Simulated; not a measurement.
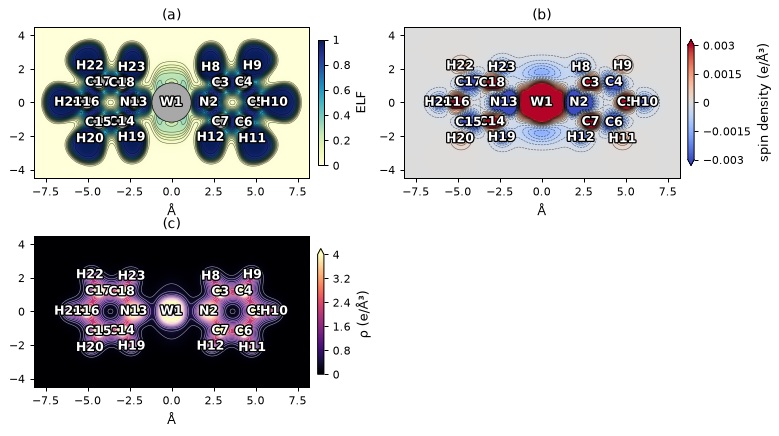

Figure 1: C14H10N2O4W (charge +1, doublet). (a) ELF; (b) spin density; (c) electron density on the plane of atoms C7, C6 and H11. Grey discs cover the atomic cores in the ELF map.

Geometry: r2SCAN-D4/def2-SVP; core potentials replace the inner electrons of W.

The calculation used an electronic-structure code, UKS PBE0-D4/def2-TZVP.

```xyz
31

W    -0.0005    0.0004    0.0000
N    -0.0085   -0.0042    2.2286
C     1.0345   -0.5073    2.9356
C     1.0668   -0.5257    4.3249
C    -0.0170   -0.0068    5.0370
C    -1.0967    0.5131    4.3195
C    -1.0560    0.4971    2.9303
H     1.8689   -0.9072    2.3540
H     1.9372   -0.9450    4.8349
H    -0.0202   -0.0075    6.1303
H    -1.9703    0.9313    4.8250
H    -1.8868    0.8979    2.3442
N     0.0083    0.0045   -2.2287
C    -1.0254    0.5257   -2.9361
C    -1.0567    0.5453   -4.3256
C     0.0178    0.0064   -5.0371
C     1.0876   -0.5331   -4.3189
C     1.0471   -0.5154   -2.9297
H    -1.8533    0.9396   -2.3548
H    -1.9192    0.9804   -4.8358
H     0.0214    0.0068   -6.1304
H     1.9536   -0.9675   -4.8238
H     1.8711   -0.9300   -2.3435
C     1.9931    0.5716    0.0044
O     3.1056    0.8557    0.0044
C    -1.9942   -0.5716   -0.0129
O    -3.1063   -0.8568   -0.0220
C    -0.7773    1.9232    0.0051
O    -1.2377    2.9751    0.0099
C     0.7760   -1.9222    0.0035
O     1.2371   -2.9738    0.0079
```

> What does the map show?

- The section cuts through W, N, C and H sites.
- C–N (1.36 Å): the density is about 2.4 e/Å³ at the midpoint; the ELF peaks at about 0.90 between the atoms; localised, covalent bonding.
- C–C (1.39 Å): the density is about 2.2 e/Å³ at the midpoint; the ELF peaks at about 0.95 between the atoms: a covalent bond.
- W–N (2.23 Å): ρ at the midpoint is about 0.51 e/Å³; the ELF peaks at about 0.95 in the valence shell of N, 0.6 Å from its nucleus, and is about 0.20 at the midpoint.
- C–H (1.09 Å): the density is about 2.1 e/Å³ at the midpoint; the ELF climbs to about 1 towards the hydrogen, as it does in any bond to H; a covalent bond by its length.
- The unpaired spin (1 electron) lies mostly on W1 (about 0.6), in electrons by Hirshfeld's partition.

Time and hardware: the PBE0-D4/def2-TZVP single point behind this (31 atoms in its input) took 9.5 s on one NVIDIA H100 GPU, with 2 threads of AMD EPYC 7R13. Launch command: `dft run in.yaml --threads 2 --pin off --events-out ev --progress --plain --max-ram 20480MiB --backend cuda --devices 0, --max-vram 18GiB`. The host and GPU were shared, so the time is rough. The program was a development build.
